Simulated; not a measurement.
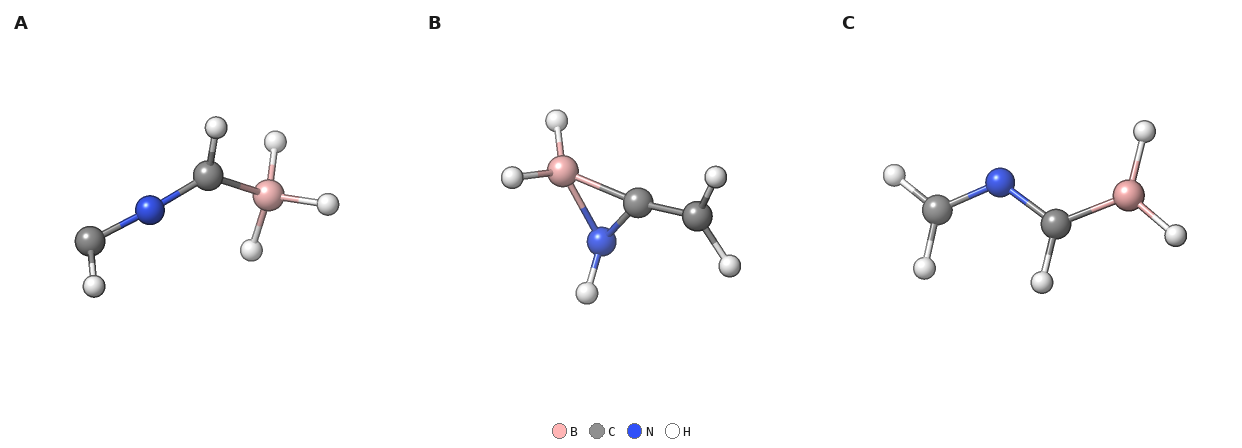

3 stationary structures of one formula. State: charge −1, singlet. Geometries: PBE0-D4/def2-TZVPD. Electronic energies: RHF-CCSD(T) (frozen core)/def2-TZVPPD, without zero-point energy. No frequency run is at hand to confirm each as a minimum. Each is one conformer, not always the lowest.

> Rank them by energy, lowest first.

B is lowest; C lies 12.4 kJ/mol above it, A lies 100.6 kJ/mol above it.

Cost: 3 timed runs behind this (CCSD(T)/def2-TZVPPD; inputs of 9 atoms) took 8.1 to 10 min of wall time each, on 2 threads of Arm Neoverse V1. The hosts were shared with other jobs. The program was a development build.
